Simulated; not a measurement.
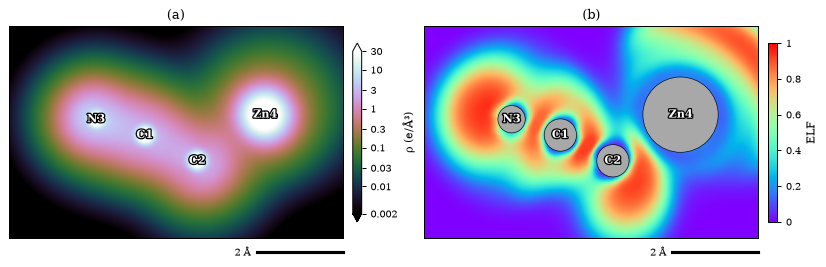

*C$_{2}$NZn (charge −1). (a) electron density; (b) electron localisation function on the molecular plane. Grey discs cover the atomic cores in the ELF map.*

Geometry: PBE0-D3(BJ)/def2-SVPD.

All numbers below come from an electronic-structure code, isolated molecule in a Gaussian basis; Kohn-Sham density functional theory, functional PBE0.

**Interpret the plot.**

The plane passes through C, N and Zn nuclei. C–N (1.20 Å): ρ is about 3.3 e/Å³ halfway; the ELF peaks at about 0.85 between the atoms (a multiple bond). C–C (1.37 Å): ρ is about 2.1 e/Å³ halfway; the ELF peaks at about 0.90 between the atoms; a covalent bond. C–Zn (1.91 Å): ρ is about 0.68 e/Å³ halfway; the ELF peaks at about 0.70 in the valence shell of C, 0.7 Å from its nucleus, and is about 0.25 at the midpoint. The ELF also peaks beside C2 and N3, away from the bonds: lone-pair regions.

Time and hardware: the run behind this (4 atoms in its input) needed 9.9 s of wall time on one thread of Arm Neoverse V2. The host was shared, and the program was a development build.
